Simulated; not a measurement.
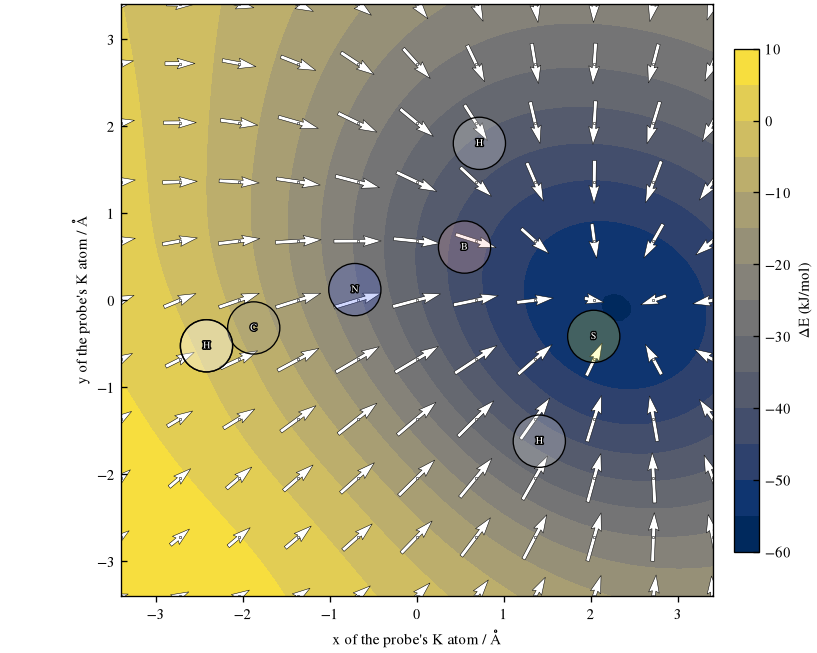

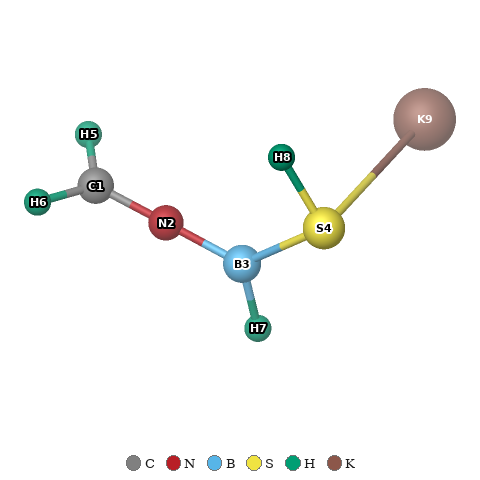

Energy landscape of CH₄BNS (SMILES C=NBS) with the probe K+. The probe is moved over a plane parallel to the molecule's main plane, 3.64 Å above it. The first coordinate is: x of the probe's K atom; the second: y of the probe's K atom. Nothing is relaxed (molecule and probe rigid). The scan uses an 11 × 11 grid. Points are written as (first, second). All energies are given in kJ/mol relative to molecule and probe far apart, each relaxed in its own basis (no counterpoise correction). The calculation used an electronic-structure code, RKS SPW92 (LDA)/def2-TZVP.

In the figure: filled contours, dots at the grid points, arrows along the force (downhill), their lengths compressed, labelled circles for the molecule's atoms, projected on the plane. Between grid points the surface is interpolated. The second picture is the structure at the lowest point.

Question: Describe this landscape.

Answer: The lowest grid point is at (2.04 Å, 0.00 Å) [nearest 1 S at 3.66 Å], −54.8 kJ/mol from molecule and probe far apart, each relaxed in its own basis (no counterpoise correction). It is the only kind of minimum in the scanned range. The highest grid point, (−3.40 Å, −3.40 Å), lies 64.6 kJ/mol above the lowest. Fitted over the points near the minimum, the curvatures are about 0.092 and 0.13 eV/Å² along the soft and the stiff direction.

Each point was launched as `dft run input.yaml --threads 1 --pin off --max-ram 2560MiB --backend cpu --events-out ev --progress --plain --runs-dir out`. Time for the 121 points that were run: 10 min on 1 thread of Arm Neoverse V2 (shared host).
